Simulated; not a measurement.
CH₄AlBrCl₂: geometry relaxation

- system: CH₄AlBrCl₂
- method: RKS PBE-D4/def2-SVP

It belongs to a series of runs on one base structure; here: end point B relaxed. Figures and captions count atoms from 1; the log counts them from 0 in places.

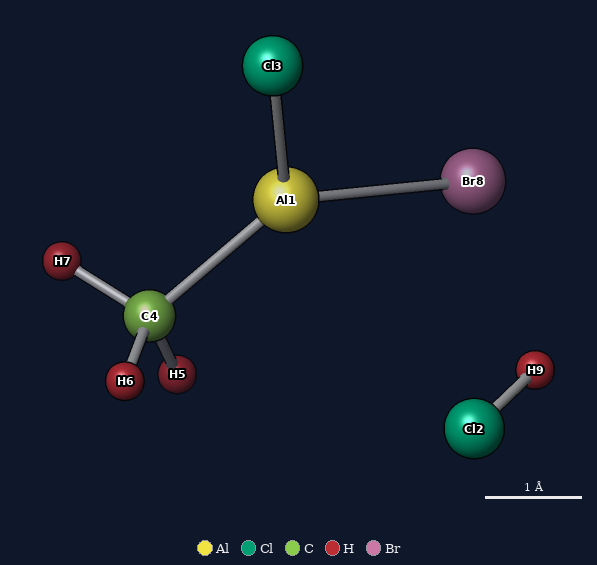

*The structure as given in the input (ball-and-stick view, seen at a tilt; atoms are numbered from 1 in the order of the input). Sticks mark near contacts.*

Bond lengths as drawn: Al–Br 2.38 Å, Al–C 1.94 Å, Al–Cl 2.11 Å, Cl–H 1.34 Å and C–H 1.11 Å.

The input
```yaml
crystal:
  periodic: [false, false, false]
  atoms:
    - { symbol: Al, position_ang: [0.161544, -0.63105, -0.528312] }
    - { symbol: Cl, position_ang: [-0.103838, 0.15199, 2.792074] }
    - { symbol: Cl, position_ang: [1.906601, 0.438438, -1.041142] }
    - { symbol: C, position_ang: [-1.639982, -0.07987, -1.000382] }
    - { symbol: H, position_ang: [-2.389478, -0.81893, -0.65754] }
    - { symbol: H, position_ang: [-1.883641, 0.90125, -0.545931] }
    - { symbol: H, position_ang: [-1.729102, 0.03197, -2.100576] }
    - { symbol: Br, position_ang: [0.543499, -2.777038, 0.433155] }
    - { symbol: H, position_ang: [0.172496, -1.148259, 2.614753] }
basis:
  gaussian: { orbitals: def2-SVP }
hamiltonian:
  xc: pbe
  dispersion: d4
relax:
  f_tol: 0.03
  max_steps: 50
output:
  orbitals: {}
```

Hardware: 4 threads of Arm Neoverse V1, 24 GiB of memory available, shared host.

Command:
```bash
dft run input.yaml --threads 4 --pin off --max-ram 5120MiB --backend cpu --events-out ev --progress --plain --runs-dir out
```

Log
```
The last accepted step is kept in [file] (removed where the run ends without a failure and the disk answers)
Engine: dft, aarch64-unknown-linux-gnu
Functional definition: PBE
  parameter kappa = 0.804
  parameter beta = 0.06672455060314922
  exchange = pbe_x(kappa = kappa, mu = beta*pi^2/3)
  correlation = pbe_c(beta = beta)
1318 factors; their error is unknown
mean field evaluation 1: about -102741.7931 eV, gradient 5.6e1 eV
mean field evaluation 2: about -102726.5015 eV, gradient 8.2e1 eV
mean field evaluation 4: about -102749.6633 eV, gradient 6.8e0 eV
mean field evaluation 8: about -102749.6765 eV, gradient 1.6e-1 eV
mean field evaluation 16: about -102749.6765 eV, gradient 6.5e-5 eV
mean field -102749.67650524 eV, -3775.9809653353 hartree, gradient 6.5e-5 eV, S^2 0.000000; 0 other end points of the search recorded, 0 dependent functions left out
the calculation of the forces begins
reference -102749.67654413 eV, -3775.9809667645 hartree; 46, 46 occupied and 74, 74 virtual orbitals, 1318 factors
relax step   1: F+E_penalty+E_count = -102749.91683355 eV  Δ(F+E_penalty+E_count) = +0.000e0 eV  max|allowed force component| = 8.924e-1 eV/Å  Δτ_max = 0.0000 Å  (26 SCF iters, accepted)
these checks for a lower state are left out or cut short: starts, cluster_reference, orbital_swaps, neighbouring_geometries, increment
1318 factors; their error is unknown
mean field -102749.77936430 eV, -3775.9847453360 hartree, gradient 1.0e-5 eV, S^2 0.000000; 0 other end points of the search recorded, 0 dependent functions left out
[... from here on the field's lines of each further geometry are left out, up to the last ...]
relax step   2: F+E_penalty+E_count = -102750.03245921 eV  Δ(F+E_penalty+E_count) = -1.156e-1 eV  max|allowed force component| = 4.543e-1 eV/Å  Δτ_max = 0.1975 Å  (27 SCF iters, accepted)
relax step   3: F+E_penalty+E_count = -102750.10376004 eV  Δ(F+E_penalty+E_count) = -7.130e-2 eV  max|allowed force component| = 3.740e-1 eV/Å  Δτ_max = 0.1950 Å  (27 SCF iters, accepted)
relax step   4: F+E_penalty+E_count = -102750.13649392 eV  Δ(F+E_penalty+E_count) = -3.273e-2 eV  max|allowed force component| = 2.324e-1 eV/Å  Δτ_max = 0.1950 Å  (27 SCF iters, accepted)
relax step   5: F+E_penalty+E_count = -102750.13969754 eV  Δ(F+E_penalty+E_count) = -3.204e-3 eV  max|allowed force component| = 4.529e-1 eV/Å  Δτ_max = 0.1932 Å  (26 SCF iters, accepted)
relax step   6: F+E_penalty+E_count = -102750.14969952 eV  Δ(F+E_penalty+E_count) = -1.000e-2 eV  max|allowed force component| = 2.825e-1 eV/Å  Δτ_max = 0.1334 Å  (26 SCF iters, accepted)
relax step   7: F+E_penalty+E_count = -102750.16326534 eV  Δ(F+E_penalty+E_count) = -1.357e-2 eV  max|allowed force component| = 8.506e-2 eV/Å  Δτ_max = 0.0593 Å  (26 SCF iters, accepted)
relax step   8: F+E_penalty+E_count = -102750.16434241 eV  Δ(F+E_penalty+E_count) = -1.077e-3 eV  max|allowed force component| = 1.071e-1 eV/Å  Δτ_max = 0.0234 Å  (27 SCF iters, accepted)
relax step   9: F+E_penalty+E_count = -102750.16327179 eV  Δ(F+E_penalty+E_count) = +1.071e-3 eV  max|allowed force component| = 8.372e-2 eV/Å  Δτ_max = 0.0340 Å  (26 SCF iters, rejected (line search))
relax step  10: F+E_penalty+E_count = -102750.16523017 eV  Δ(F+E_penalty+E_count) = -8.878e-4 eV  max|allowed force component| = 3.182e-2 eV/Å  Δτ_max = 0.0166 Å  (27 SCF iters, accepted)
relax step  11: F+E_penalty+E_count = -102750.16629679 eV  Δ(F+E_penalty+E_count) = -1.067e-3 eV  max|allowed force component| = 2.459e-2 eV/Å  Δτ_max = 0.0504 Å  (26 SCF iters, accepted)
relax step  12: F+E_penalty+E_count = -102750.16694943 eV  Δ(F+E_penalty+E_count) = -6.526e-4 eV  max|allowed force component| = 7.968e-2 eV/Å  Δτ_max = 0.0715 Å  (25 SCF iters, accepted)
relax step  13: F+E_penalty+E_count = -102750.16733854 eV  Δ(F+E_penalty+E_count) = -3.891e-4 eV  max|allowed force component| = 3.189e-2 eV/Å  Δτ_max = 0.0153 Å  (27 SCF iters, accepted)
the calculation of the forces begins
reference -102749.89548878 eV, -3775.9890128321 hartree; 46, 46 occupied and 74, 74 virtual orbitals, 1318 factors
relax step  14: F+E_penalty+E_count = -102750.16758492 eV  Δ(F+E_penalty+E_count) = -2.464e-4 eV  max|allowed force component| = 2.616e-2 eV/Å  Δτ_max = 0.0263 Å  (26 SCF iters, accepted)
```

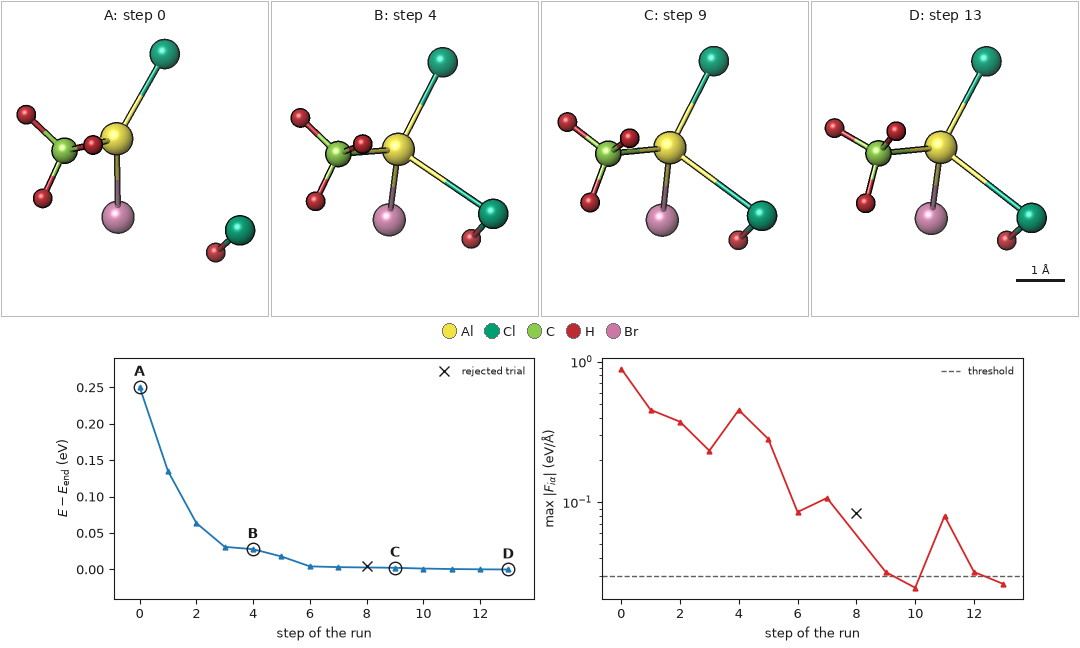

*Frames of the relaxation (ball-and-stick view, seen at a tilt) above the curves, on which the letters mark them (the first geometry is step 0 here and step 1 in the log).*

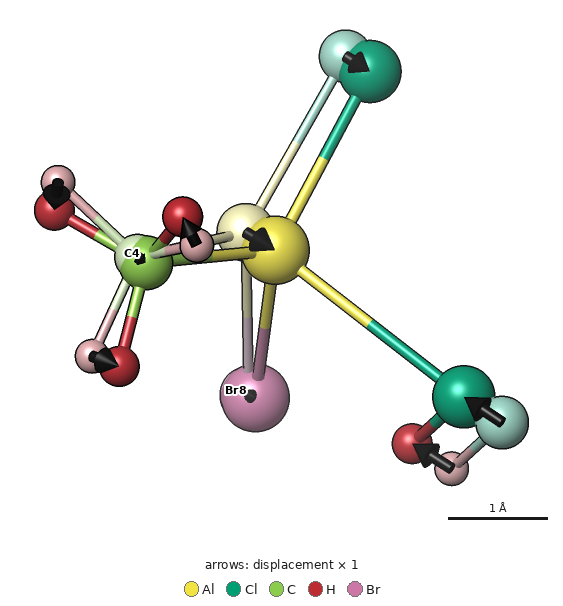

*Start (faint) and end (solid) with the displacements as black arrows, at true length (ball-and-stick view, seen at a tilt). The two geometries are laid on each other by the best rigid fit.*

The atom that moves furthest after the best rigid fit is H9 (0.51 Å). By element the largest moves are H 0.51 Å, Cl 0.50 Å, Al 0.39 Å, Br 0.10 Å, C 0.10 Å. Among the contacts that change: Al1–Cl2 3.422 → 2.542 Å, Cl2–H9 1.341 → 1.364 Å, Al1–Br8 2.382 → 2.361 Å, Al1–Cl3 2.110 → 2.122 Å. New bonds form: Al1–Cl2 (3.42 → 2.54 Å). Among the angles that change: C4–Al1–Br8 120.2° → 117.6°. Over 13 geometry steps the energy falls by 0.251 eV. The largest force component goes from 0.89 to 0.026 eV/Å. The line search rejected the trial step at point 8 (counted from 0) and went back. (Atoms are counted from 1 in the order of the input.)

```
1318 factors; their error is unknown
mean field -102749.89545170 eV, -3775.9890114694 hartree, gradient 1.9e-5 eV, S^2 0.000000; 1 other end points of the search recorded, 0 dependent functions left out
the calculation of the forces begins
reference -102749.89548878 eV, -3775.9890128321 hartree; 46, 46 occupied and 74, 74 virtual orbitals, 1318 factors
Total energy: -102750.16762200 eV, -3775.9990135434 hartree
Atom 0 at     0.116850    -0.478015    -0.170282 Å, force    -0.009252     0.011760    -0.003134 eV/Å
Atom 1 at    -0.080974     0.004852     2.317410 Å, force     0.000529    -0.014477     0.000128 eV/Å
Atom 2 at     1.877848     0.561782    -0.734720 Å, force    -0.002650    -0.003317     0.001657 eV/Å
Atom 3 at    -1.637046    -0.062867    -0.896759 Å, force     0.012074    -0.002906     0.021911 eV/Å
Atom 4 at    -2.441683    -0.609162    -0.365629 Å, force    -0.006322    -0.007599     0.008690 eV/Å
Atom 5 at    -1.847954     1.023709    -0.832822 Å, force    -0.000166     0.023471     0.001227 eV/Å
Atom 6 at    -1.681317    -0.349697    -1.967502 Å, force     0.001863    -0.010171    -0.026165 eV/Å
Atom 7 at     0.527826    -2.707305     0.491317 Å, force     0.009650    -0.022918    -0.003752 eV/Å
Atom 8 at     0.204549    -1.314797     2.125087 Å, force    -0.005727     0.026157    -0.000562 eV/Å
Dipole moment:    -0.369069     0.033278     0.252797 e Å
```

Trajectory as extended XYZ (Å, eV, eV/Å), 11 of the 14 frames kept, from step=1 to step=14
```
9
Properties=species:S:1:pos:R:3:forces:R:3 step=1 energy=-102749.91683
Al    0.1615   -0.6310   -0.5283    0.0849  -0.6889   0.5787
Cl   -0.1038    0.1520    2.7921    0.1926  -0.8924  -0.3567
Cl    1.9066    0.4384   -1.0411   -0.0091  -0.0006   0.0014
C    -1.6400   -0.0799   -1.0004    0.0121  -0.0025   0.0049
H    -2.3895   -0.8189   -0.6575   -0.0043  -0.0292   0.0012
H    -1.8836    0.9012   -0.5459    0.0288   0.0328   0.0217
H    -1.7291    0.0320   -2.1006    0.0016  -0.0096  -0.0212
Br    0.5435   -2.7770    0.4332   -0.1385   0.7947  -0.2821
H     0.1725   -1.1483    2.6148   -0.1683   0.7958   0.0523
9
Properties=species:S:1:pos:R:3:forces:R:3 step=2 energy=-102750.03246
Al    0.1513   -0.6253   -0.4429   -0.0816   0.0438   0.2862
Cl   -0.0935    0.1177    2.5978    0.0950  -0.4435  -0.2066
Cl    1.8931    0.4342   -0.9923    0.0427   0.0387  -0.0157
C    -1.6370   -0.0812   -0.9748    0.0330   0.0024  -0.0325
H    -2.3942   -0.8177   -0.6424   -0.0200   0.0037   0.0113
H    -1.8853    0.9067   -0.5363   -0.0098   0.0092   0.0059
H    -1.7031    0.0184   -2.0792    0.0127  -0.0104   0.0311
Br    0.5265   -2.7028    0.4750    0.0207  -0.0981  -0.0233
H     0.1803   -1.1815    2.5613   -0.0926   0.4543  -0.0564
9
Properties=species:S:1:pos:R:3:forces:R:3 step=4 energy=-102750.13649
Al    0.1273   -0.5942   -0.2363    0.0108   0.2324  -0.1869
Cl   -0.0799    0.1193    2.2106    0.0077  -0.0029   0.2153
Cl    1.8790    0.4573   -0.8482   -0.0788  -0.0591   0.0360
C    -1.6324   -0.0815   -0.9005    0.0509  -0.0138  -0.0872
H    -2.4159   -0.8021   -0.5914   -0.0108   0.0154   0.0045
H    -1.9082    0.9239   -0.5183   -0.0072  -0.0141  -0.0174
H    -1.6324   -0.0244   -2.0116   -0.0025  -0.0214   0.0859
Br    0.5218   -2.7573    0.4833    0.0316  -0.2054   0.0572
H     0.1788   -1.1724    2.3784   -0.0017   0.0688  -0.1076
9
Properties=species:S:1:pos:R:3:forces:R:3 step=5 energy=-102750.13970
Al    0.1158   -0.5799   -0.1883   -0.0772   0.2643  -0.2288
Cl   -0.0749    0.1471    2.2896    0.0946  -0.4529  -0.1054
Cl    1.8666    0.4588   -0.7946    0.0220  -0.0289   0.0197
C    -1.6322   -0.0855   -0.8938   -0.0043   0.0016   0.0061
H    -2.4260   -0.7858   -0.5630   -0.0033   0.0194  -0.0079
H    -1.9068    0.9381   -0.5594    0.0137  -0.0465  -0.0192
H    -1.6182   -0.0773   -2.0059    0.0176  -0.0293   0.0743
Br    0.5061   -2.7728    0.4941   -0.0048   0.0379   0.1633
H     0.2076   -1.1743    2.1874   -0.0581   0.2345   0.0980
9
Properties=species:S:1:pos:R:3:forces:R:3 step=6 energy=-102750.14970
Al    0.1152   -0.5212   -0.2077   -0.1031   0.1800   0.1428
Cl   -0.0506    0.0427    2.3285   -0.0262   0.1333  -0.0488
Cl    1.8744    0.4995   -0.8058    0.0122  -0.0245  -0.0087
C    -1.6427   -0.0720   -0.9147   -0.0416   0.0400  -0.0534
H    -2.4366   -0.7412   -0.5187    0.0721   0.0596  -0.0305
H    -1.9057    0.9788   -0.6548    0.0317  -0.1240  -0.0378
H    -1.6438   -0.1502   -2.0265   -0.0039  -0.0018   0.1410
Br    0.4957   -2.6917    0.5996    0.0734  -0.2825  -0.1153
H     0.2324   -1.2762    2.1663   -0.0147   0.0199   0.0109
9
Properties=species:S:1:pos:R:3:forces:R:3 step=7 energy=-102750.16326
Al    0.1147   -0.5229   -0.1832   -0.0640   0.0553  -0.0341
Cl   -0.0596    0.0692    2.2917   -0.0222   0.0766   0.0122
Cl    1.8751    0.4945   -0.7861    0.0220  -0.0060  -0.0056
C    -1.6390   -0.0750   -0.9000   -0.0095   0.0361  -0.0206
H    -2.4356   -0.7382   -0.5039    0.0325   0.0232  -0.0124
H    -1.9008    0.9762   -0.6486    0.0167  -0.0675  -0.0250
H    -1.6362   -0.1603   -2.0091   -0.0011  -0.0101   0.0780
Br    0.5082   -2.7257    0.5527    0.0093  -0.0225  -0.0095
H     0.2112   -1.2494    2.1527    0.0163  -0.0851   0.0169
9
Properties=species:S:1:pos:R:3:forces:R:3 step=9 energy=-102750.16327 accepted=F
Al    0.1249   -0.5010   -0.1756   -0.0837  -0.0254  -0.0765
Cl   -0.0914    0.0541    2.3000    0.0384  -0.0421  -0.0054
Cl    1.8800    0.5006   -0.8194    0.0188   0.0071   0.0442
C    -1.6324   -0.0703   -0.8942    0.0388   0.0281   0.0215
H    -2.4214   -0.7213   -0.4668   -0.0027   0.0140  -0.0111
H    -1.8905    0.9876   -0.6758   -0.0070  -0.0261  -0.0119
H    -1.6382   -0.1932   -1.9981   -0.0010  -0.0171   0.0338
Br    0.5170   -2.7180    0.5358    0.0110   0.0252   0.0190
H     0.1900   -1.2701    2.1602   -0.0125   0.0363  -0.0137
9
Properties=species:S:1:pos:R:3:forces:R:3 step=10 energy=-102750.16523
Al    0.1164   -0.5072   -0.1810   -0.0164   0.0057  -0.0096
Cl   -0.0697    0.0572    2.2954    0.0049  -0.0318   0.0026
Cl    1.8807    0.5041   -0.7861    0.0006  -0.0035   0.0064
C    -1.6379   -0.0711   -0.8975    0.0120   0.0138   0.0035
H    -2.4325   -0.7160   -0.4716    0.0039   0.0030   0.0014
H    -1.8926    0.9879   -0.6836    0.0013  -0.0099  -0.0085
H    -1.6439   -0.1984   -2.0004   -0.0026  -0.0116   0.0099
Br    0.5161   -2.7197    0.5393   -0.0011   0.0069  -0.0025
H     0.2014   -1.2683    2.1517   -0.0025   0.0274  -0.0031
9
Properties=species:S:1:pos:R:3:forces:R:3 step=11 energy=-102750.16630
Al    0.1160   -0.4931   -0.1761    0.0125  -0.0202   0.0044
Cl   -0.0798    0.0394    2.3034    0.0051  -0.0007  -0.0039
Cl    1.8835    0.5163   -0.7736   -0.0018   0.0055   0.0081
C    -1.6372   -0.0670   -0.8953   -0.0154   0.0071  -0.0143
H    -2.4326   -0.6867   -0.4336    0.0085   0.0163  -0.0069
H    -1.8813    1.0031   -0.7286    0.0010  -0.0189  -0.0078
H    -1.6535   -0.2470   -1.9913   -0.0049  -0.0026   0.0246
Br    0.5218   -2.7137    0.5271   -0.0047   0.0141  -0.0073
H     0.2011   -1.2827    2.1340   -0.0003  -0.0006   0.0032
9
Properties=species:S:1:pos:R:3:forces:R:3 step=13 energy=-102750.16734
Al    0.1156   -0.4789   -0.1679    0.0181  -0.0139  -0.0115
Cl   -0.0824    0.0158    2.3134    0.0039  -0.0169  -0.0077
Cl    1.8815    0.5484   -0.7396   -0.0036   0.0022   0.0029
C    -1.6367   -0.0638   -0.8943   -0.0287   0.0095  -0.0183
H    -2.4383   -0.6298   -0.3770    0.0125   0.0180  -0.0118
H    -1.8571    1.0210   -0.8083    0.0030  -0.0270  -0.0038
H    -1.6730   -0.3293   -1.9727   -0.0007   0.0060   0.0319
Br    0.5254   -2.7111    0.4968   -0.0022   0.0202   0.0050
H     0.2031   -1.3037    2.1156   -0.0023   0.0019   0.0133
9
Properties=species:S:1:pos:R:3:forces:R:3 step=14 energy=-102750.16759
Al    0.1168   -0.4780   -0.1703   -0.0093   0.0118  -0.0031
Cl   -0.0810    0.0049    2.3174    0.0005  -0.0145   0.0001
Cl    1.8778    0.5618   -0.7347   -0.0027  -0.0033   0.0017
C    -1.6370   -0.0629   -0.8968    0.0121  -0.0029   0.0219
H    -2.4417   -0.6092   -0.3656   -0.0063  -0.0076   0.0087
H    -1.8480    1.0237   -0.8328   -0.0002   0.0235   0.0012
H    -1.6813   -0.3497   -1.9675    0.0019  -0.0102  -0.0262
Br    0.5278   -2.7073    0.4913    0.0097  -0.0229  -0.0038
H     0.2045   -1.3148    2.1251   -0.0057   0.0262  -0.0006
```

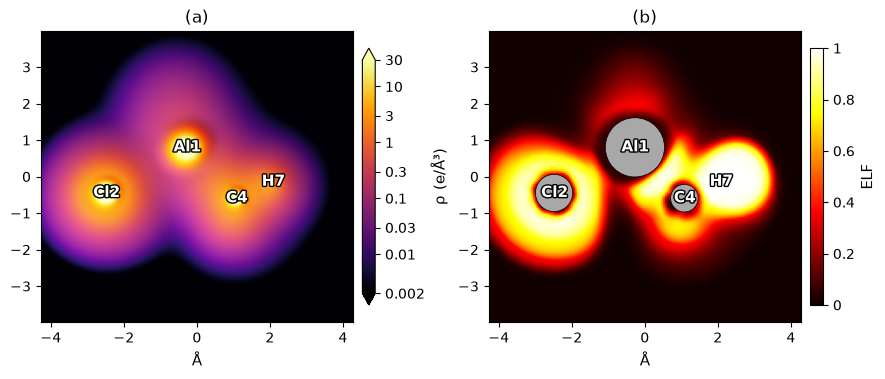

*(a) electron density; (b) ELF on the plane of atoms Cl2, Al1 and C4. Grey discs, where drawn, cover atomic cores.*

The section cuts through Al, Cl, C and H sites. C–Al (1.94 Å): ρ is about 0.72 e/Å³ halfway; the ELF peaks at about 0.95 between the atoms (a shared but strongly polarised pair). C–H (1.11 Å): ρ at the midpoint is about 1.8 e/Å³; the ELF climbs to about 1 towards the hydrogen, as it does in any bond to H (a covalent bond by its length).

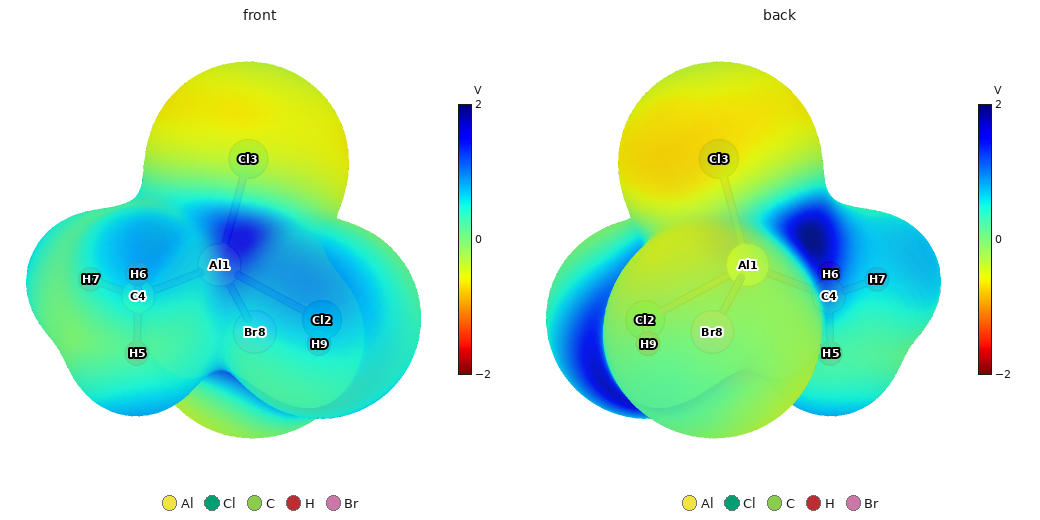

*The electrostatic potential painted on the density surface at 0.002 e/bohr³, seen at a tilt and from behind; the colour scale runs from red (negative) to blue (positive).*

A positive charge is drawn to the negative regions and a negative charge to the positive ones.

Key numbers

- outcome: converged
- total energy: −102750.1676 eV
- mean-field energy: −102749.8955 eV
- largest force (length of the vector) at the end: 0.028 eV/Å
- wall time: 22 s (CPU time 83 s)
- peak memory: 0.19 GiB
